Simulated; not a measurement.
**C3H12O3Si2: molecular dynamics (part 5 of 5)**

Continued. System: C3H12O3Si2. Method: RHF/STO-3G. It belongs to a series of runs on one base structure; here: dynamics from the last frame of an earlier run.

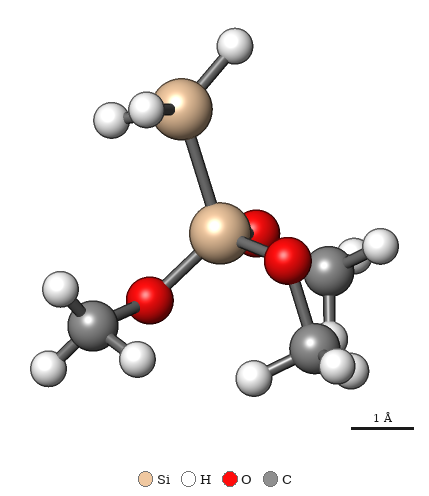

Fig. 1: The geometry at step 149 of the log (ball-and-stick view, seen at a tilt).

Trajectory as extended XYZ, continued
```
20
Properties=species:S:1:pos:R:3:forces:R:3 step=127 time_fs=63.5 energy=-24814.61521 temperature=924.0
Si   -0.0193   -0.2040    0.1307   -2.1258   0.0570  -2.2600
Si    0.1466    0.4490    2.1962   -1.4631  -0.8894   3.3447
H     1.0400   -0.1564    3.1210    0.0975  -0.9451  -0.5378
H     0.7134    1.6882    2.1905    0.0754   2.2787  -0.1673
H    -1.1490    0.3712    2.9002    1.1314   0.5143  -0.8942
O     1.5332   -0.0966   -0.4981   -1.1470  -1.4220  -0.3153
C     2.0730   -1.0959   -1.3664    1.6860  -2.0962   0.1802
H     1.8822   -2.2922   -1.1751    0.7758   4.4761   0.1273
H     1.8832   -0.9567   -2.4371   -0.9110   0.2713   0.0848
H     3.1465   -0.8019   -1.2858   -0.3355  -1.6618  -0.1272
O    -0.8919    0.9327   -0.8993    3.2670  -4.4807  -0.9265
C    -2.2571    1.1777   -0.6493    3.8844   4.9248   1.9653
H    -3.0891    0.5656   -0.6373   -1.6032  -3.0020  -0.0494
H    -2.0317    1.6485    0.3033   -3.0010   0.5115   1.0991
H    -2.4302    1.9933   -1.3272   -1.1340   0.5423  -0.5640
O    -0.8561   -1.7230    0.0859    0.5559   3.2352   2.1826
C    -1.2203   -1.9901   -1.2256    2.7980  -3.8365  -2.6209
H    -1.8919   -1.3547   -1.8155    0.3373   0.3327   0.5116
H    -0.2130   -2.1630   -1.7066   -1.8922   0.9231  -1.1250
H    -1.5861   -3.0225   -1.2543   -0.9961   0.2668   0.0919
20
Properties=species:S:1:pos:R:3:forces:R:3 step=131 time_fs=65.5 energy=-24815.29984 temperature=1212.7
Si   -0.0368   -0.1961    0.1457   -1.3734  -0.7153  -2.7746
Si    0.1532    0.4376    2.1870    0.6324   1.2225   4.9198
H     1.1312   -0.1530    3.1764   -1.4102   0.1734  -1.9385
H     0.6773    1.7873    2.0793   -0.8230  -0.4724   0.2086
H    -1.1657    0.3731    2.8638    1.4033   0.4069  -0.7603
O     1.5078   -0.0958   -0.4918    0.1929  -1.7802  -1.2209
C     2.0828   -1.1073   -1.3867   -0.0194   0.5696   1.8099
H     1.8661   -2.2057   -1.0534    0.9071   2.6519  -0.8334
H     1.8012   -0.9638   -2.4483   -0.3012  -0.2485   0.5861
H     3.1598   -0.8076   -1.3171   -0.6975  -1.4695  -0.2888
O    -0.8681    0.9278   -0.8780    1.4149  -3.2421  -1.1354
C    -2.2599    1.1954   -0.6672    2.9063   0.9792   1.7425
H    -3.1072    0.5355   -0.6885    0.2017  -1.5576  -0.1519
H    -2.0792    1.6018    0.2935   -2.6178   1.1732   2.0495
H    -2.4472    1.9945   -1.3197   -0.9791   1.6093  -1.3613
O    -0.8480   -1.7142    0.0908    0.6151   2.6202   1.0101
C    -1.1989   -2.0075   -1.2302    1.7687  -0.2038  -2.1439
H    -1.8118   -1.3341   -1.8513    0.0037   0.0723   0.9725
H    -0.2837   -2.1868   -1.7882    0.1980   0.4369  -0.7421
H    -1.6031   -2.9660   -1.2410   -2.0226  -2.2262   0.0521
20
Properties=species:S:1:pos:R:3:forces:R:3 step=135 time_fs=67.5 energy=-24815.77882 temperature=1412.0
Si   -0.0562   -0.1892    0.1570   -0.2348  -1.2935  -2.7992
Si    0.1606    0.4277    2.1844    2.0196   3.2146   3.9807
H     1.1723   -0.1456    3.1618   -1.6052   0.4170  -1.9297
H     0.6123    1.8718    1.9766   -0.9899  -2.2448   0.7414
H    -1.1327    0.3902    2.8006    0.3334   0.1974   0.0773
O     1.4828   -0.0991   -0.4884    1.3287  -1.4244  -1.6559
C     2.0924   -1.1161   -1.4017   -1.8852   5.5494   1.2372
H     1.8811   -2.0313   -0.9575   -0.0633  -3.0549   0.1541
H     1.7080   -0.9801   -2.4378    0.3681  -0.6597   0.8042
H     3.1506   -0.8672   -1.3591    0.2884  -0.5388  -0.3540
O    -0.8410    0.9153   -0.8594   -1.2627  -1.2277  -0.9357
C    -2.2536    1.2173   -0.6794    0.5049  -0.2156   1.6011
H    -3.1172    0.4482   -0.7450    2.5739   0.9180  -0.1746
H    -2.2250    1.5953    0.3514   -1.5494   0.4102  -0.0912
H    -2.4989    2.0469   -1.3561   -0.0183  -0.2583   0.1272
O    -0.8384   -1.6992    0.0980    0.5770   1.4246  -0.5925
C    -1.1723   -2.0268   -1.2415   -0.6439  -0.8262  -0.9546
H    -1.7331   -1.3094   -1.8512   -0.7011   0.1781   1.0052
H    -0.3486   -2.1951   -1.8979    1.6440  -0.3989  -0.1883
H    -1.6892   -2.9781   -1.2258   -0.6842  -0.1667  -0.0528
20
Properties=species:S:1:pos:R:3:forces:R:3 step=140 time_fs=70.0 energy=-24815.46994 temperature=1274.3
Si   -0.0805   -0.1832    0.1657    1.4367  -1.7404  -2.2220
Si    0.1734    0.4217    2.1882    1.1803   4.0825   0.7234
H     1.1478   -0.1192    3.0509    0.2139  -0.4059   0.0059
H     0.4829    1.8630    1.8891   -0.2202  -1.8421   1.0629
H    -1.0832    0.4211    2.7313   -1.4455  -0.0939   1.2220
O     1.4563   -0.1077   -0.4897    2.1418  -0.4164  -1.6834
C     2.0954   -1.1041   -1.4141   -3.5282   3.2460   3.4782
H     1.8982   -1.9648   -0.8319    0.0437  -2.7282  -0.7637
H     1.6104   -1.0349   -2.3885    0.4610  -0.6743  -0.2265
H     3.1580   -0.9658   -1.4308    0.8118   0.5950  -0.4116
O    -0.8120    0.8962   -0.8394   -3.7935   1.3852  -0.8562
C    -2.2437    1.2441   -0.6870   -0.6619   0.1746   2.1302
H    -3.0016    0.3850   -0.8248    1.9279   1.3750  -0.2089
H    -2.4783    1.6049    0.4066    0.7928  -0.5681  -2.7111
H    -2.5602    2.0939   -1.3918    1.0523  -1.7137   1.1892
O    -0.8246   -1.6762    0.1047    0.3070  -0.5472  -2.1620
C    -1.1420   -2.0552   -1.2600   -1.7708  -1.6791  -0.6267
H    -1.6726   -1.2690   -1.7999   -0.9204   0.0980   0.5570
H    -0.3552   -2.2260   -2.0327    0.3569  -0.6439   1.7917
H    -1.8216   -2.9926   -1.2112    1.6146   2.0971  -0.2884
20
Properties=species:S:1:pos:R:3:forces:R:3 step=144 time_fs=72.0 energy=-24815.12655 temperature=1121.7
Si   -0.0979   -0.1810    0.1693    2.5970  -1.8409  -1.5927
Si    0.1854    0.4229    2.1928   -2.3376   2.8322  -0.7988
H     1.1331   -0.1136    2.9569    2.2327  -1.3371   1.8083
H     0.3685    1.7802    1.8628    0.7246   0.6347   0.7510
H    -1.0949    0.4424    2.7224   -0.8564  -0.3606   1.1503
O     1.4407   -0.1159   -0.4953    2.2734   0.2326  -1.4546
C     2.0861   -1.0818   -1.4124   -2.5480  -1.7662   5.7404
H     1.9120   -2.0330   -0.7599    0.6843   0.9737  -2.9116
H     1.5522   -1.1072   -2.3540    0.3543  -0.3773  -0.7077
H     3.1919   -1.0231   -1.5046   -0.9654   1.0513  -0.1323
O    -0.7985    0.8841   -0.8257   -4.4620   3.1143  -0.9227
C    -2.2374    1.2659   -0.6857    0.7795  -0.1787   1.9879
H    -2.8281    0.3876   -0.8982   -0.5681  -0.4385  -0.4987
H    -2.6556    1.5926    0.3483    1.9740  -0.5431  -1.8685
H    -2.5690    2.0668   -1.3762    0.9962  -0.5517   0.1188
O    -0.8127   -1.6589    0.1046   -0.0068  -2.1523  -2.7442
C    -1.1238   -2.0832   -1.2770   -1.6716   0.9378   0.1291
H    -1.6615   -1.2338   -1.7341   -0.2022  -0.6151  -0.0383
H    -0.3388   -2.2771   -2.0729   -0.4119  -0.4246   2.2524
H    -1.8693   -2.9268   -1.2107    1.4141   0.8094  -0.2679
20
Properties=species:S:1:pos:R:3:forces:R:3 step=149 time_fs=74.5 energy=-24814.48761 temperature=843.3
Si   -0.1145   -0.1817    0.1706    3.5758  -1.5370  -0.9996
Si    0.1958    0.4291    2.1978   -3.2553  -0.6498   1.4182
H     1.2188   -0.1688    2.9237    0.6536  -0.2054   0.6467
H     0.2659    1.7240    1.8668    1.3093   3.1692   0.2361
H    -1.1438    0.4485    2.7684    1.1235  -0.6382   0.3861
O     1.4288   -0.1253   -0.5070    1.6881   0.8586  -0.6561
C     2.0632   -1.0621   -1.3869   -1.4986  -4.1949   2.1135
H     1.9625   -2.0720   -0.8140    0.4218   1.5591  -1.8052
H     1.5026   -1.2136   -2.3392    0.8051   0.4657   0.4178
H     3.1809   -1.0365   -1.6000   -1.8398   1.5025   0.5438
O    -0.7963    0.8798   -0.8118   -3.6472   4.3276  -0.6554
C    -2.2252    1.2906   -0.6761    2.5310  -3.8831  -1.0294
H    -2.6449    0.3685   -1.0162   -1.9721  -0.4532  -0.2797
H    -2.7793    1.5526    0.1979    1.0015   0.1763   2.1203
H    -2.5313    2.0176   -1.3628    0.4002   1.7523  -1.8674
O    -0.7980   -1.6450    0.0952   -0.4073  -3.6225  -2.7446
C    -1.1081   -2.1119   -1.2964   -0.8408   5.0334   2.6827
H    -1.6555   -1.2233   -1.6596    0.5317  -0.8277  -1.2177
H    -0.3331   -2.3636   -2.0135    0.4908  -0.3509   0.5774
H    -1.8700   -2.8207   -1.2220   -1.0713  -2.4819   0.1125
20
Properties=species:S:1:pos:R:3:forces:R:3 step=153 time_fs=76.5 energy=-24814.55128 temperature=865.5
Si   -0.1224   -0.1847    0.1701    3.8838  -0.9360  -0.8506
Si    0.1993    0.4339    2.2035   -1.5307   0.0331   2.4360
H     1.3214   -0.2259    2.9302   -1.4501   1.1071  -0.7160
H     0.2377    1.7968    1.8842    1.1788   0.9542   0.6774
H    -1.1432    0.4273    2.8248    1.6506  -0.6414   0.0542
O     1.4239   -0.1306   -0.5181    0.6944   1.2520   0.3954
C     2.0393   -1.0603   -1.3581   -1.4097  -2.6505  -2.1091
H     2.0216   -2.0449   -0.9343    0.0635  -1.1866   1.0653
H     1.4941   -1.2812   -2.3158    0.5022   1.1591   0.6032
H     3.1000   -0.9843   -1.6561   -0.4299   1.6339   0.6625
O    -0.8046    0.8877   -0.8024   -2.1976   4.1418  -0.0745
C    -2.2074    1.2980   -0.6717    0.9856  -4.7777  -5.0531
H    -2.5784    0.3360   -1.1211   -1.7660   1.6076   0.8453
H    -2.8295    1.5242    0.1484    0.5108   0.2615   2.8174
H    -2.4794    2.0376   -1.4166    0.7601   0.6170  -0.2139
O    -0.7873   -1.6433    0.0803   -0.6930  -3.9735  -2.3555
C    -1.0994   -2.1190   -1.3031   -1.9915   3.2141   4.2262
H    -1.6319   -1.2472   -1.6486    0.3503   0.1231  -2.0944
H    -0.3114   -2.4479   -1.9344    1.0854  -0.3068  -0.4921
H    -1.8985   -2.8217   -1.2283   -0.1971  -1.6319   0.1763
20
Properties=species:S:1:pos:R:3:forces:R:3 step=157 time_fs=78.5 energy=-24814.89748 temperature=1011.1
Si   -0.1249   -0.1889    0.1684    3.6075  -0.2109  -0.9085
Si    0.2007    0.4387    2.2124    0.0822   1.8859   1.9839
H     1.3731   -0.2437    2.9127   -2.0443   1.4420  -1.0193
H     0.2540    1.9052    1.9268    0.8499  -1.6833   0.9919
H    -1.0833    0.3820    2.8846    0.9629  -0.5121   0.1862
O     1.4206   -0.1328   -0.5283   -0.4672   1.4330   1.5222
C     2.0109   -1.0670   -1.3353   -0.8095  -1.5034  -3.4106
H     2.0852   -2.0589   -1.0182    0.2446  -2.2765   2.4854
H     1.5022   -1.3064   -2.2734   -0.6346   1.1690  -0.4669
H     3.0035   -0.8709   -1.6879    1.0836   1.3614   0.4208
O    -0.8180    0.9054   -0.7932   -0.4314   2.9333   0.5095
C    -2.1870    1.2909   -0.6823   -2.1237  -2.2811  -4.8690
H    -2.5798    0.3584   -1.1960   -1.5946   1.6481   1.1987
H    -2.8526    1.5041    0.1950    2.0469  -0.1912   0.0385
H    -2.4004    2.0811   -1.4777    0.6533  -0.7394   1.8308
O    -0.7782   -1.6510    0.0598   -0.9147  -3.4035  -1.6843
C    -1.0967   -2.1163   -1.2969   -1.9559  -0.7899   2.9735
H    -1.5950   -1.2681   -1.7152    0.2085   0.4939  -2.0536
H    -0.2558   -2.5408   -1.8681   -0.4193   0.5493   0.1791
H    -1.9320   -2.8810   -1.2283    1.6558   0.6752   0.0918
20
Properties=species:S:1:pos:R:3:forces:R:3 step=162 time_fs=81.0 energy=-24815.96805 temperature=1459.9
Si   -0.1214   -0.1945    0.1645    2.4624   0.4757  -0.9154
Si    0.2026    0.4485    2.2270    0.5769   2.9908   0.3377
H     1.3378   -0.1945    2.8416   -0.4544   0.4738  -0.1592
H     0.3179    1.9526    2.0308    0.3414  -2.4041   0.7289
H    -0.9653    0.2984    2.9726   -0.5974  -0.3759   0.7383
O     1.4148   -0.1309   -0.5356   -1.5125   1.2141   2.4786
C     1.9739   -1.0838   -1.3214    2.8364  -2.8695  -2.8243
H     2.1742   -2.1620   -1.0042   -0.2314   2.0389   1.0062
H     1.4755   -1.2809   -2.2486   -1.3187   0.2741  -1.0776
H     2.9290   -0.6666   -1.7019   -0.0187  -0.5561   0.7217
O    -0.8358    0.9367   -0.7800    1.7368   0.4972   0.7260
C    -2.1707    1.2728   -0.7158   -2.9149   0.7109  -1.4824
H    -2.6670    0.4607   -1.2323   -1.4114  -0.4579   0.2037
H    -2.7749    1.4705    0.2525    2.1164  -0.1201  -1.6296
H    -2.2731    2.1029   -1.4626   -0.4310  -0.0833   1.5348
O    -0.7701   -1.6716    0.0291   -0.9383  -1.5292  -0.1312
C    -1.1014   -2.1158   -1.2775   -0.5419  -1.5014  -1.0041
H    -1.5319   -1.2807   -1.8947    0.8576  -1.1673   0.1817
H    -0.2123   -2.6246   -1.7758   -1.4814   1.2113   0.4151
H    -1.8939   -2.9215   -1.2227    0.9242   1.1777   0.1511
20
Properties=species:S:1:pos:R:3:forces:R:3 step=166 time_fs=83.0 energy=-24816.11626 temperature=1514.1
Si   -0.1146   -0.1983    0.1600    1.1608   0.6764  -0.7271
Si    0.2047    0.4606    2.2394   -1.6077   2.2357  -0.5529
H     1.2883   -0.1337    2.7765    2.1399  -1.0480   0.9965
H     0.3854    1.8936    2.1454    0.0588  -0.7107   0.2681
H    -0.8888    0.2155    3.0707   -0.7030  -0.1577   0.4982
O     1.4063   -0.1261   -0.5351   -1.5074   0.5401   2.4685
C     1.9530   -1.1064   -1.3209    3.5233  -0.6086  -3.3269
H     2.2370   -2.1781   -0.9439   -0.7655   2.8775  -0.0925
H     1.4035   -1.2456   -2.2686   -0.2071  -0.3841   0.3875
H     2.8750   -0.5216   -1.6847   -0.7161  -2.3800   0.5406
O    -0.8456    0.9634   -0.7677    3.1498  -1.5067   0.2549
C    -2.1680    1.2596   -0.7490   -2.2055   0.3891   0.0471
H    -2.7952    0.5340   -1.2473   -0.4560  -0.8217  -0.1500
H    -2.6258    1.4390    0.2389    0.2691   0.3510  -0.2508
H    -2.1865    2.1170   -1.3862   -1.2629   1.5968  -0.1368
O    -0.7660   -1.6924    0.0040   -0.6612   0.4885   1.7824
C    -1.1074   -2.1205   -1.2645    0.9568   0.0361  -3.5824
H    -1.4494   -1.3321   -2.0383    0.6030  -1.5212   1.8642
H    -0.2337   -2.6443   -1.6873   -0.2464   0.4184  -0.4916
H    -1.8252   -2.9089   -1.2120   -1.5228  -0.4706   0.2032
```

This output came from the following input.

Input
```yaml
crystal:
  periodic: [false, false, false]
  atoms:
    - { symbol: Si, position_ang: [0.005124, -0.20568, -0.014931] }
    - { symbol: Si, position_ang: [-0.047139, 0.517635, 2.128371] }
    - { symbol: H, position_ang: [-0.300892, -0.733292, 2.721934] }
    - { symbol: H, position_ang: [1.095592, 1.181444, 2.771873] }
    - { symbol: H, position_ang: [-1.06907, 1.301114, 2.563348] }
    - { symbol: O, position_ang: [1.672413, -0.115039, -0.306989] }
    - { symbol: C, position_ang: [2.112329, -1.029213, -1.393933] }
    - { symbol: H, position_ang: [1.22961, -1.635427, -1.705052] }
    - { symbol: H, position_ang: [2.372349, -0.582562, -2.273655] }
    - { symbol: H, position_ang: [2.726794, -1.877299, -1.318036] }
    - { symbol: O, position_ang: [-0.859823, 0.827419, -0.900039] }
    - { symbol: C, position_ang: [-2.162473, 1.349768, -0.377439] }
    - { symbol: H, position_ang: [-2.302533, 0.597836, 0.371805] }
    - { symbol: H, position_ang: [-2.480976, 2.318789, 0.038814] }
    - { symbol: H, position_ang: [-2.969122, 1.049139, -1.046949] }
    - { symbol: O, position_ang: [-0.37811, -1.862213, -0.12177] }
    - { symbol: C, position_ang: [-1.522761, -2.031481, -1.08266] }
    - { symbol: H, position_ang: [-2.278962, -1.829047, -0.385514] }
    - { symbol: H, position_ang: [-1.713277, -1.289365, -1.853139] }
    - { symbol: H, position_ang: [-1.614838, -3.025653, -1.404207] }
basis:
  gaussian: { orbitals: STO-3G }
hamiltonian:
  xc: hf
md:
  timestep: 0.5
  n_steps: 166
  ensemble: nvt_nose_hoover
  temperature: 700.0
  initial_velocities: maxwell_boltzmann
  seed: 673161
  nose_hoover: { tau: 300.0, chain_length: 3 }
  temperature_schedule:
    - { n_steps: 41, end_temperature: 700.0 }
    - { n_steps: 125, end_temperature: 175.0 }
```

Run as:
```bash
dft run input.yaml --threads 1 --pin off --max-ram 2048MiB --backend cpu --events-out ev --progress --plain --runs-dir out
```

Summary

| quantity | value |
| --- | --- |
| outcome | finished |
| mean temperature over the second half | 1184 K |
| trajectory | 166 steps, 83 fs |
| ensemble | nvt_nose_hoover |
| temperature in the input | 700.0 K |
| time step | 0.5 fs |
| potential energy (last step) | −24816.1163 eV |
| mean-field energy (last step) | −24816.1163 eV |
| largest force (length of the vector) (last step) | 4.884 eV/Å |
| hardware | 1 thread of Arm Neoverse N1, 60 GiB of memory available, shared host |
| wall time | 14 min |
| peak memory | 0.15 GiB |

Notes

So short a trajectory is not equilibrated. The thermostat's set value was ramped during the run, so the run isn't at equilibrium.
